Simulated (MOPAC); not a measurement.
# C2H7B2N (SMILES BC1BNC1): MNDO

Aim: the vertical ionisation energy of C2H7B2N at MNDO, from 2 runs. 

The results are computed with MOPAC 23.2.5.

9 further runs of the same task are left out: 2 that didn't finish, 7 set aside as unsound or not needed.

**1. The structure to begin with**

C2H7B2N has 12 atoms, charge 0, and is taken as a singlet. As SMILES, `BC1BNC1`. The shape was relaxed beforehand at MNDO.

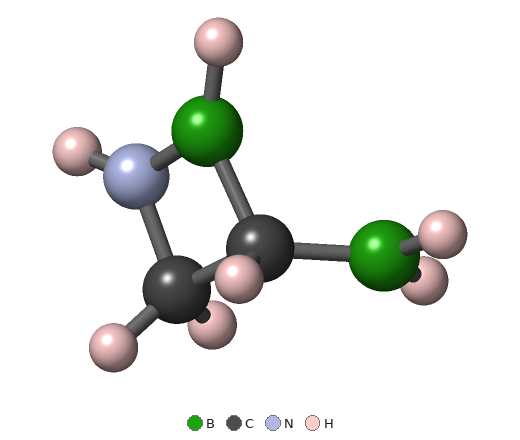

Viewed from a chosen angle; boron green, carbon dark grey, nitrogen light blue, hydrogen pink.

**2. Vibrational wavenumbers at MNDO**

The input, job.mop:

```
MNDO THERMO FORCE SINGLET AUX(PRECISION=6) T=10M THREADS=1
MNDO frequencies
BC1BNC1
B     -1.346829 +1    -0.934857 +1     0.801237 +1
C     -0.606711 +1     0.239242 +1     0.166405 +1
B      0.826291 +1     0.566262 +1     0.806676 +1
N      1.454167 +1     0.415377 +1    -0.427642 +1
C      0.218283 +1     0.085376 +1    -1.163961 +1
H     -1.234089 +1    -2.027888 +1     0.427538 +1
H     -2.049134 +1    -0.753811 +1     1.707329 +1
H     -1.278508 +1     1.126401 +1     0.141570 +1
H      1.236211 +1     0.841801 +1     1.852083 +1
H      2.366686 +1     0.482374 +1    -0.802511 +1
H     -0.035262 +1     0.817847 +1    -1.960623 +1
H      0.232240 +1    -0.923341 +1    -1.628333 +1
```

Started as:

```console
$ mopac job.mop
```

job.out:

```text
MOPAC v23.2.5
MNDO CALCULATION RESULTS
[...]
           Empirical Formula: C2 H7 N B2  =    12 atoms
      MOLECULAR POINT GROUP   :   C1
[...]
 DIPOLE           X         Y         Z       TOTAL
 POINT-CHG.     0.810    -0.316     0.594     1.053
 HYBRID         0.591     0.020     0.464     0.752
 SUM            1.401    -0.296     1.057     1.780
          GRADIENT NORM =   0.01477
[...]
          ZERO POINT ENERGY      64.207 KCAL/MOL
[...]
 FREQUENCY           164.59         B  1 -- H  7         +18.5% (271.8%)      2.0%
[...]
 FREQUENCY           227.58         B  1 -- H  6         +15.5% (177.3%)      1.4%
[...]
 FREQUENCY          3240.15         C  5 -- H 11         +43.2% ( 68.0%)     97.9%
[...]
 FREQUENCY          3255.73         C  2 -- H  8         +78.8% ( 90.3%)    100.0%
[...]
 FREQUENCY          3302.65         C  5 -- H 12         +54.2% ( 73.1%)     97.4%
[...]
 FREQUENCY          3666.43         N  4 -- H 10         +97.1% (100.0%)    100.0%
[...]
   TEMP. (K)   PARTITION FUNCTION   H.O.F.    ENTHALPY  HEAT CAPACITY ENTROPY
                                   KCAL/MOL   CAL/MOLE    CAL/K/MOL  CAL/K/MOL
 298.00  VIB.     0.5114D+01                  1608.9192    13.0414     8.6420
         ROT.     0.6404D+05                   888.2803     2.9808    24.9737
         INT.     0.3275D+06                  2497.1995    16.0222    33.6157
         TRA.     0.5267D+27                  1480.4672     4.9680    38.5088
         TOT.                       -8.797    3977.6667    20.9903    72.1245
 200.00  VIB.     0.2235D+01                   612.7077     7.4989     4.6616
         ROT.     0.3521D+05                   596.1613     2.9808    23.7850
[...]
           FORCE CONSTANT IN CARTESIAN COORDINATES (Millidynes/A)
    ATOM   CHEMICAL       X               Y               Z
   NUMBER   SYMBOL  FORCE CONSTANT  FORCE CONSTANT  FORCE CONSTANT
      1       B        8.526323        2.648563        7.881981
      2       C        9.025617        6.436741        7.798228
      3       B        4.227469        8.281732        8.379981
      4       N        7.464100        9.210866        9.786599
      5       C        8.079777        9.865619        9.109967
      6       H        1.908603        0.284160        3.534655
      7       H        1.723035        0.297079        3.726232
      8       H        1.273144        2.354725        3.572811
      9       H        0.455539        3.315228        1.992869
     10       H        3.325528        2.154653        3.077873
[...]
 * JOB ENDED NORMALLY *
[...]
```

Run time: 0.2 s. Hardware: 1 thread of Arm Neoverse N1, shared host.

**3. The doublet cation: a single-point energy at MNDO**

The input, run.mop:

```
MNDO DOUBLET CHARGE=1 DISP 1SCF AUX(PRECISION=9) THREADS=1


B     -1.346829 +1    -0.934857 +1     0.801237 +1
C     -0.606711 +1     0.239242 +1     0.166405 +1
B      0.826291 +1     0.566262 +1     0.806676 +1
N      1.454167 +1     0.415377 +1    -0.427642 +1
C      0.218283 +1     0.085376 +1    -1.163961 +1
H     -1.234089 +1    -2.027888 +1     0.427538 +1
H     -2.049134 +1    -0.753811 +1     1.707329 +1
H     -1.278508 +1     1.126401 +1     0.141570 +1
H      1.236211 +1     0.841801 +1     1.852083 +1
H      2.366686 +1     0.482374 +1    -0.802511 +1
H     -0.035262 +1     0.817847 +1    -1.960623 +1
H      0.232240 +1    -0.923341 +1    -1.628333 +1
```

Started as:

```console
$ mopac run.mop
```

run.out:

```text
MOPAC v23.2.5
MNDO CALCULATION RESULTS
[...]
           Empirical Formula: C2 H7 N B2  =    12 atoms
      MOLECULAR POINT GROUP   :   C1
[...]
     SCF FIELD WAS ACHIEVED
[...]
                              SUM =        226.59496 KCAL/MOL = FINAL HEAT OF FORMATION
          TOTAL ENERGY            =       -693.02280 EV
          ELECTRONIC ENERGY       =      -2508.05592 EV
          CORE-CORE REPULSION     =       1815.03312 EV
          COSMO AREA              =        118.11 SQUARE ANGSTROMS
          COSMO VOLUME            =        105.08 CUBIC ANGSTROMS
          IONIZATION POTENTIAL    =         16.664471 EV
          ALPHA SOMO LUMO (EV)    =        -16.669 -4.948
          BETA  SOMO LUMO (EV)    =        -16.664 -9.462
          NO. OF ALPHA ELECTRONS  =         13
          NO. OF BETA  ELECTRONS  =         12
          MOLECULAR WEIGHT        =         66.7040         POINT GROUP:  C1
[...]
                             CARTESIAN COORDINATES
   1    B       -1.346829000    -0.934857000     0.801237000
   2    C       -0.606711000     0.239242000     0.166405000
   3    B        0.826291000     0.566262000     0.806676000
   4    N        1.454167000     0.415377000    -0.427642000
   5    C        0.218283000     0.085376000    -1.163961000
   6    H       -1.234089000    -2.027888000     0.427538000
   7    H       -2.049134000    -0.753811000     1.707329000
   8    H       -1.278508000     1.126401000     0.141570000
   9    H        1.236211000     0.841801000     1.852083000
  10    H        2.366686000     0.482374000    -0.802511000
  11    H       -0.035262000     0.817847000    -1.960623000
  12    H        0.232240000    -0.923341000    -1.628333000
[...]
              NET ATOMIC CHARGES AND DIPOLE CONTRIBUTIONS
  ATOM NO.   TYPE          CHARGE      No. of ELECS.   s-Pop       p-Pop
    1          B           0.194078        2.8059     1.23506     1.57087
    2          C          -0.195922        4.1959     1.22639     2.96953
    3          B           0.215941        2.7841     1.24555     1.53851
    4          N           0.063882        4.9361     1.52096     3.41515
    5          C           0.062975        3.9370     1.25789     2.67914
    6          H          -0.033912        1.0339     1.03391
    7          H          -0.015495        1.0155     1.01550
    8          H           0.129033        0.8710     0.87097
    9          H           0.077638        0.9224     0.92236
   10          H           0.242921        0.7571     0.75708
   11          H           0.127919        0.8721     0.87208
   12          H           0.130940        0.8691     0.86906
 DIPOLE           X         Y         Z       TOTAL
 POINT-CHG.     2.922     1.146    -1.578     3.513
 HYBRID         0.805     0.309    -0.783     1.165
 SUM            3.728     1.455    -2.361     4.646
[...]
                    (S**2)  =    0.758626
[...]
 * JOB ENDED NORMALLY *
[...]
```

Wall time 0.04 s (1 thread of Arm Neoverse N1, shared host).

**4. What came out**

At MNDO:

```
                                          quantity           value
                    run 2, MNDO: heat of formation   -8.8 kcal/mol
           run 2, MNDO: lowest harmonic wavenumber        165 cm⁻¹
          run 2, MNDO: highest harmonic wavenumber       3666 cm⁻¹
                    run 2, MNDO: zero-point energy    268.6 kJ/mol
                      doublet cation: total energy    -25.46812 Eh
        doublet cation: HOMO energy (over α and β)       -16.66 eV
        doublet cation: LUMO energy (over α and β)        -9.46 eV
                 doublet cation: heat of formation  226.6 kcal/mol
                              doublet cation: ⟨S²⟩           0.759
vertical ionisation energy (to the doublet cation)       10.208 eV
```

In words: Removing an electron at fixed nuclei costs 10.21 eV (235 kcal/mol). All 30 modes (run 2, MNDO) are real, so the shape is a minimum at this level.
